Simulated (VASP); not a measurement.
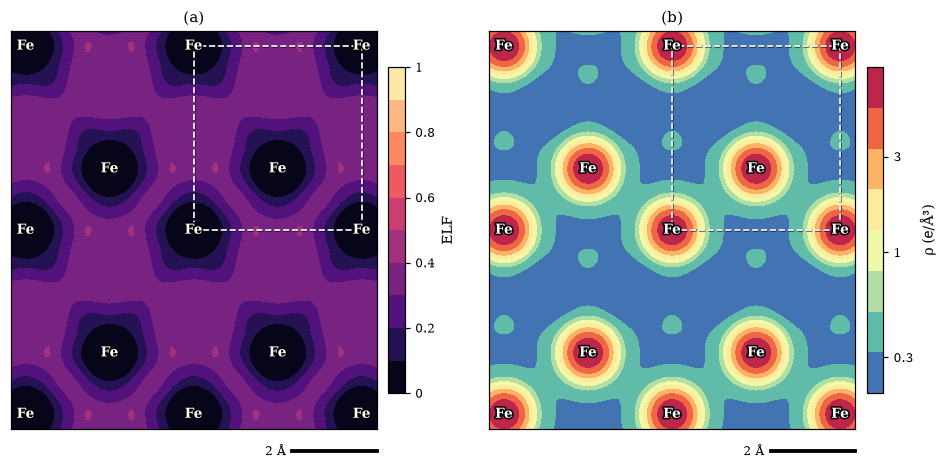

Fe. (a) ELF; (b) valence pseudo-density on the (110) plane of the conventional cell.

Space group P6₃/mmc; a generated structure, not necessarily the stable one; changed on purpose from its base cell (volume × 1.12); computed pressure about −28 GPa in this cell.

Computed with VASP Kohn-Sham DFT of a periodic cell, PBEsol, VASP PAW PBE potentials, recommended (VASP).

```cif
data_structure
_symmetry_space_group_name_H-M 'P 1'
_symmetry_Int_Tables_number 1
_cell_length_a 2.5235
_cell_length_b 2.5235
_cell_length_c 3.9908
_cell_angle_alpha 90.000
_cell_angle_beta 90.000
_cell_angle_gamma 120.000
_cell_volume 22.01
loop_
_atom_site_label
_atom_site_type_symbol
_atom_site_fract_x
_atom_site_fract_y
_atom_site_fract_z
_atom_site_occupancy
Fe1 Fe 0.33333 0.66667 0.25000 1
Fe2 Fe 0.66667 0.33333 0.75000 1
```

Q: Interpret the plot.

A:
- Atoms in the plane: Fe.
- Fe–Fe (2.47 Å): ρ is about 0.36 e/Å³ halfway; the ELF is about 0.35 at the midpoint.
- Between the atoms the lowest density in this plane is 0.2 e/Å³.

Time and hardware: the PBEsol single point behind this (2 atoms in its input) needed 21 s on one MPI rank of Intel Xeon 6975P-C (Granite Rapids). Launch command: `mpirun -np 1 vasp_std > vasp.out`. The host was shared with other jobs, which can slow a run.
